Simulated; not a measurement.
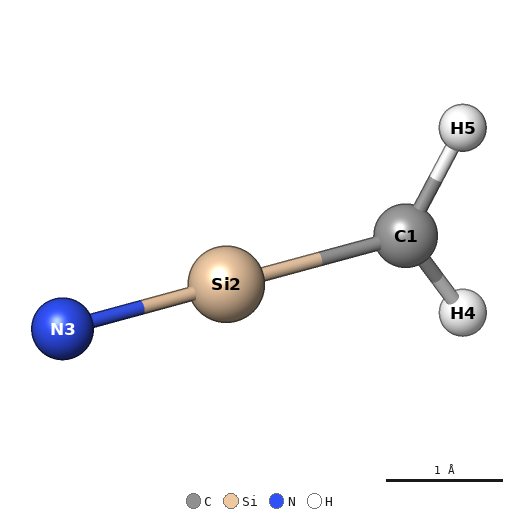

Orthographic view with a scale bar. The species has charge +1 and is a spin singlet. Computed geometry: PBE0-D4/def2-TZVP optimisation. No frequency run is at hand to confirm it as a minimum.

Reconstruct the coordinates (Å) as seen: x to the right, y up, z towards the viewer, origin at the mean of the atomic positions.

```xyz
5
CH2NSi
C    0.71   0.19  -0.32
Si  -0.85  -0.23   0.38
N   -2.27  -0.62   1.03
H    1.21  -0.48  -1.03
H    1.21   1.13  -0.07
```

The PBE0-D4/def2-TZVP relaxation behind this (5 atoms in its input) needed 7.5 s of wall time on 2 threads of Intel Xeon Platinum 8488C. The host was shared, so the time is rough. The program was a development build.
